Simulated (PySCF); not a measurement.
## Single-point calculation, with input and output: C3H4SSi

The run: single-point calculation of C3H4SSi, SMILES C#C[SiH]1CS1. Method and program: MP2/def2-SVP, RHF (PySCF 2.14.0).

The geometry comes from this level: PBE0-D4/def2-TZVP.

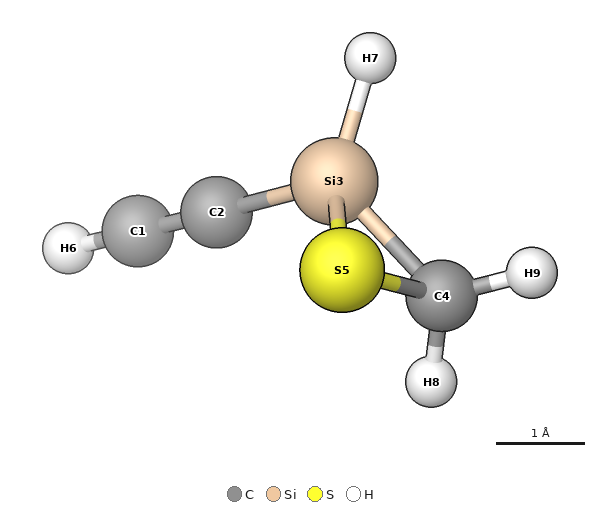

**Figure 1.** The structure as given in the input (ball-and-stick view, seen at a tilt; atoms are numbered from 1 in the order of the input). Bond lengths as drawn: C–C 1.21 Å, C–H 1.07 to 1.09 Å, C–S 1.87 Å, C–Si 1.81 to 1.84 Å, H–Si 1.47 Å and S–Si 2.08 Å.

**The input (job.py)**
```python
from pyscf import gto, scf, mp

mol = gto.M(
    atom=[
    ('C', (-0.909300, -2.051200, 1.341600)),
    ('C', (-0.706300, -0.986600, 0.812100)),
    ('Si', (-0.432400, 0.614400, 0.019700)),
    ('C', (1.013300, 0.829400, -1.089800)),
    ('S', (1.248700, 1.731800, 0.526600)),
    ('H', (-1.082900, -2.992800, 1.810800)),
    ('H', (-1.701700, 1.307000, -0.267300)),
    ('H', (1.710500, 0.008100, -1.224300)),
    ('H', (0.948900, 1.493500, -1.946500)),
],
    verbose=3,
    basis='def2-svp',
    max_memory=1860,
)

hf = scf.RHF(mol)
hf.conv_tol = 1e-06
hf.kernel()

pt = mp.MP2(hf, frozen=13).run()
e_final = pt.e_tot
print('Final energy', e_final)
```

Machine: 1 thread of Arm Neoverse V2, 24 GiB of memory available, shared host.

Launch command:
```bash
OMP_NUM_THREADS=1 python job.py
```

**The program's output**
```
converged SCF energy = -802.030185208103
E(RMP2) = -802.633519636535  E_corr = -0.603334428431419
E(SCS-RMP2) = -802.625541002593  E_corr = -0.595355794489979
Final energy -802.6335196365347
```

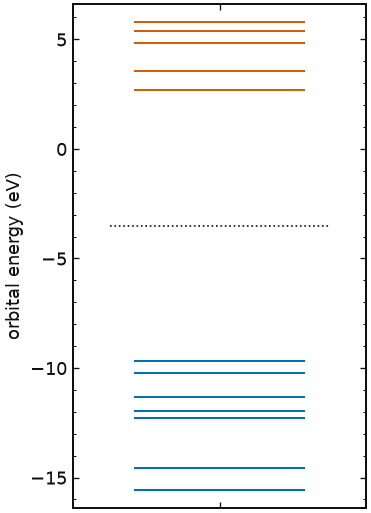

**Figure 2.** Orbital energies near the frontier (SCF reference); the dotted line parts filled from empty levels, and levels within 0.02 eV of each other stand side by side. Highest filled −9.70 eV, lowest empty 2.71 eV, 12.41 eV apart.

**Summary**

| quantity | value |
| --- | --- |
| outcome | converged |
| total energy | −802.633520 hartree |
| SCF energy | −802.030185 hartree |
| correlation energy | −0.603334 hartree |
| basis functions | 98 |
| HOMO of the SCF reference | −9.70 eV |
| LUMO of the SCF reference | 2.71 eV |
| wall time | 2.1 s |
| peak memory | 0.24 GiB |
